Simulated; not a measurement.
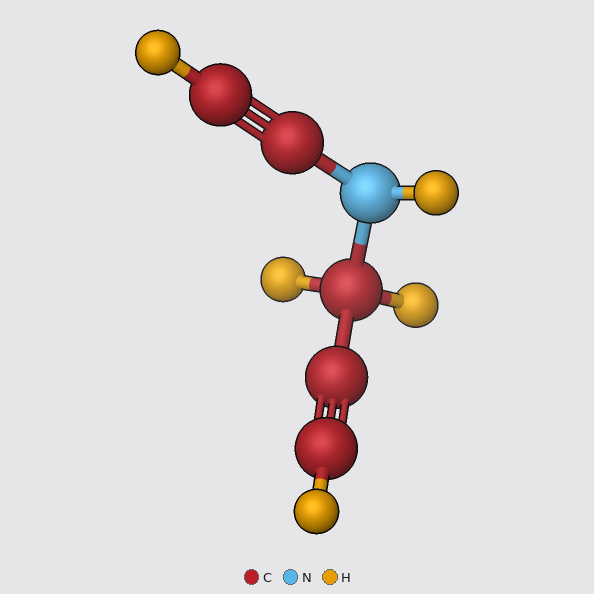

The computed structure is the end point of a PBE-D4/def2-SVP optimisation. No frequency run is at hand to confirm it as a minimum.

Draw it as a skeletal formula.

SMILES: C#CCNC#C

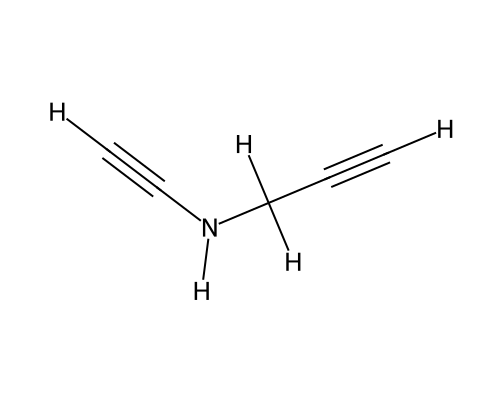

The calculation behind this (11 atoms in its input) took 9 s on 4 threads of Arm Neoverse V1. The host was shared, so the time is rough. The program was a development build.
